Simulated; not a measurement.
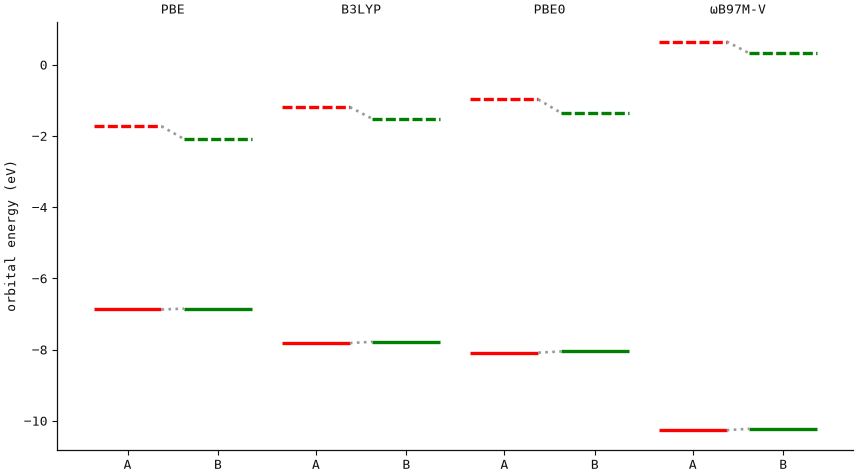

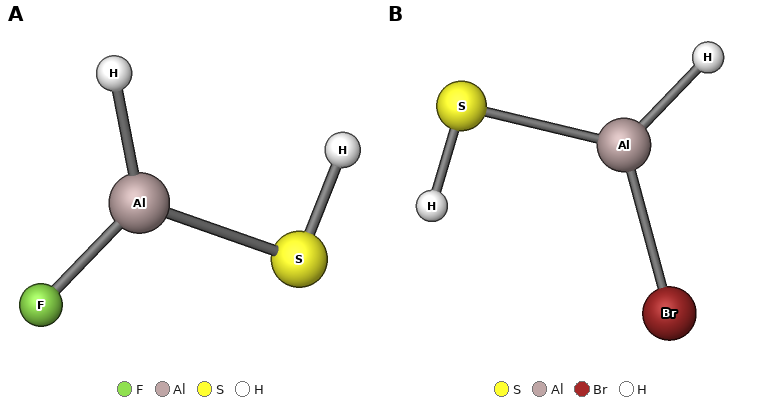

One change: A, AlH₂SF (SMILES [F][AlH][SH]), becomes B, AlH₂SBr (SMILES [SH][AlH][Br]). F on Al is replaced by Br. HOMO (solid) and LUMO (dashed) computed in def2-TZVPP at PBE0-D4/def2-TZVP geometries, both minima by their frequencies, gas phase. Empty levels above zero depend strongly on the basis.

Question: What does the change do to HOMO and LUMO?

Answer: PBE: the HOMO rises by 0.02 eV, the LUMO falls by 0.36 eV, and the separation goes from 5.15 to 4.76 eV. B3LYP: the HOMO rises by 0.04 eV, the LUMO falls by 0.33 eV, and the separation goes from 6.63 to 6.26 eV. PBE0: the HOMO rises by 0.03 eV, the LUMO falls by 0.38 eV, and the separation goes from 7.11 to 6.70 eV. ωB97M-V: the HOMO rises by 0.04 eV, the LUMO falls by 0.33 eV, and the separation goes from 10.92 to 10.54 eV.

Question: Do the functionals agree on the effect?

Answer: They agree on the direction for both levels; the HOMO shift lies between 0.02 and 0.04 eV and the LUMO shift between −0.38 and −0.33 eV, while the separations themselves differ by up to 5.8 eV between functionals.
